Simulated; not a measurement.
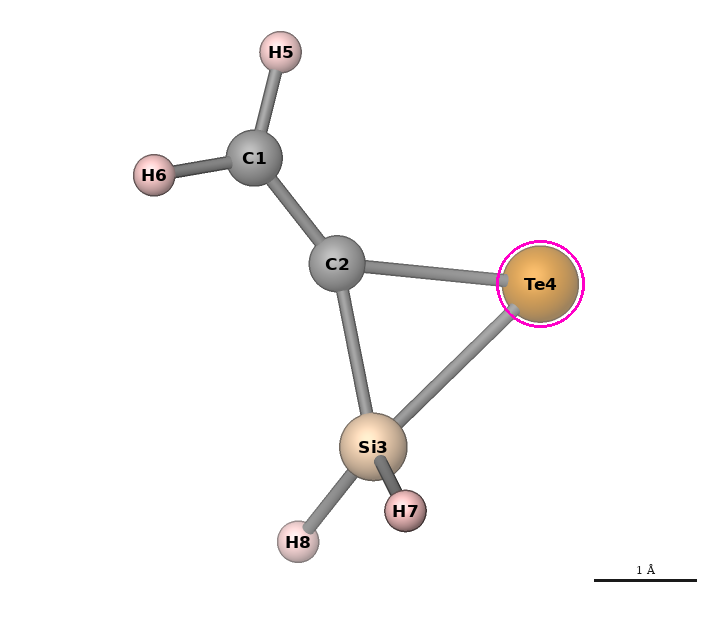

Orthographic view. Atoms fade into the background with distance from the viewer. Computed geometry: PBE-D4/def2-SVP optimisation. No frequency run is at hand to confirm it as a minimum.

Q: Name the neighbours of the circled atom.

A: The circled atom is Te4; it is bonded to C2, Si3.

Q: What is the shortest path along bonds from the circled atom to H6?

A: Te4–C2–C1–H6, 3 bonds; through space the two are 4.26 Å apart.

Q: Of Si3 and H8, which is nearer the viewer?

A: Si3; the bond to H8 points away from the viewer, so it looks shorter than its 1.50 Å.

Q: Which atom is nearest the viewer?

A: H7, 1.3 Å in front of the mean position.

Timing: the calculation behind this (8 atoms in its input) took 8.5 s (wall time) on 2 threads of AMD EPYC 9B14. The host was shared, and the program was a development build.
